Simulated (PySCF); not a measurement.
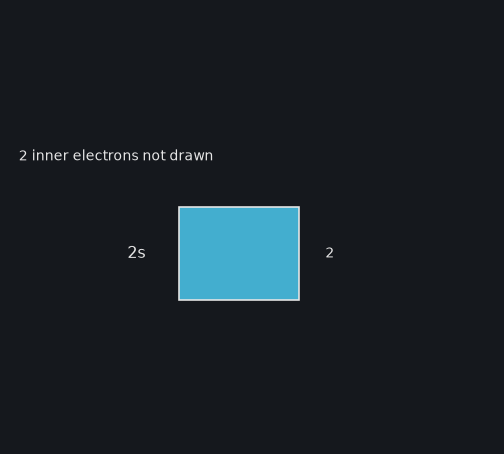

*The outer shells of the nominal configuration: a box for each of the 2l + 1 orbitals, shaded by the share of the shell that is filled, with the electron count at the right.*

## C²⁺: atomic calculation

C²⁺, configuration 1s2 2s2, multiplicity 1. Computed at this level: unrestricted B3LYP, Sapporo-DZP-2012, spin-free X2C-1e, Gaussian nucleus (PySCF).

### The input
```python
from pyscf import gto, scf, dft, mp, cc
import basis_set_exchange as bse
mol = gto.M(atom="C 0 0 0", charge=2, spin=0, symmetry="D2h",
            basis=gto.basis.parse(bse.get_basis("Sapporo-DZP-2012", elements=["C"], fmt="nwchem", header=False)),
            nucmod="G")
mf = dft.UKS(mol, xc="B3LYP").sfx2c1e()
mf.irrep_nelec = {'Ag': (2, 2)}
mf.kernel()
```

The script is an equivalent of what the driver set up; the driver started from orbitals of its own, so the log can be shorter than this script's would be, and it computed the properties (radii, ⟨L²⟩, response) afterwards. It also set what the script leaves out: ang = 6. It held the occupations shell by shell, which the script's counts by irreducible representation don't always enforce.

Hardware: 1 thread of Intel Xeon, 11 GiB of memory available, shared host.

The run was one of a batch that the task file lists, launched with:
```bash
OMP_NUM_THREADS=1 python <driver script> TASK.json OUT
```

### The program's output (extracts)
```
damping factor = 0
level_shift factor = 0
DIIS = <class 'pyscf.scf.diis.CDIIS'>
diis_start_cycle = 1
diis_space = 10
diis_damp = 0
SCF conv_tol = 1e-09
SCF conv_tol_grad = None
number electrons alpha = 2  beta = 2
XC functionals = B3LYP
    P. J. Stephens, F. J. Devlin, C. F. Chabalowski, and M. J. Frisch.,  J. Phys. Chem. 98, 11623 (1994)
cycle= 1 E= -36.5243857524359  delta_E= -0.00102  |g|= 0.00281  |ddm|= 0.0206
cycle= 2 E= -36.5243864253949  delta_E= -6.73e-07  |g|= 0.000154  |ddm|= 0.00148
cycle= 3 E= -36.5243864265893  delta_E= -1.19e-09  |g|= 4.95e-06  |ddm|= 2.32e-05
cycle= 4 E= -36.5243864265918  delta_E= -2.49e-12  |g|= 3.01e-07  |ddm|= 2.07e-06
converged SCF energy = -36.5243864265918  <S^2> = -5.7731597e-15  2S+1 = 1
```

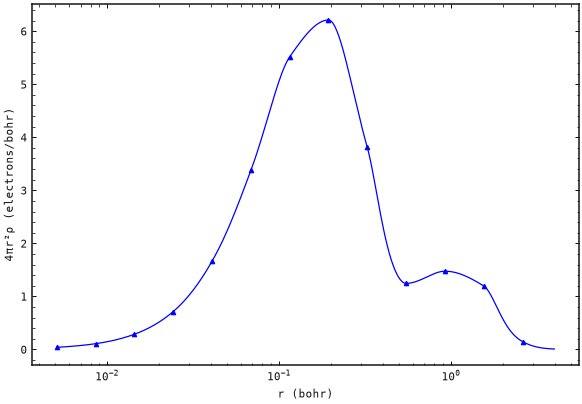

*Spherically averaged radial density 4πr²ρ of the mean field; markers are the stored points, which are sparse, and the line is a monotone interpolation between them.*

The largest stored value is 6.21 electrons/bohr at r = 0.19 bohr. Root-mean-square radii of the shells: 1s 0.313, 2s 1.49 bohr.

### What the run reported

| quantity | value |
| --- | --- |
| outcome | converged |
| total energy | −36.524386 hartree |
| SCF iterations | 4 |

### What is odd here

One thing in this input was made odd on purpose: angular grid far too coarse. The program ran to the end. The state is spherical (⟨L²⟩ = 0), so a coarse angular grid should matter little or not at all here.

Run time: the PySCF run behind this took 0.02 s of wall time on one thread of Intel Xeon 6975P-C. The machine was shared, so the time is rough. Work shared with other runs, such as the integrals, isn't counted.
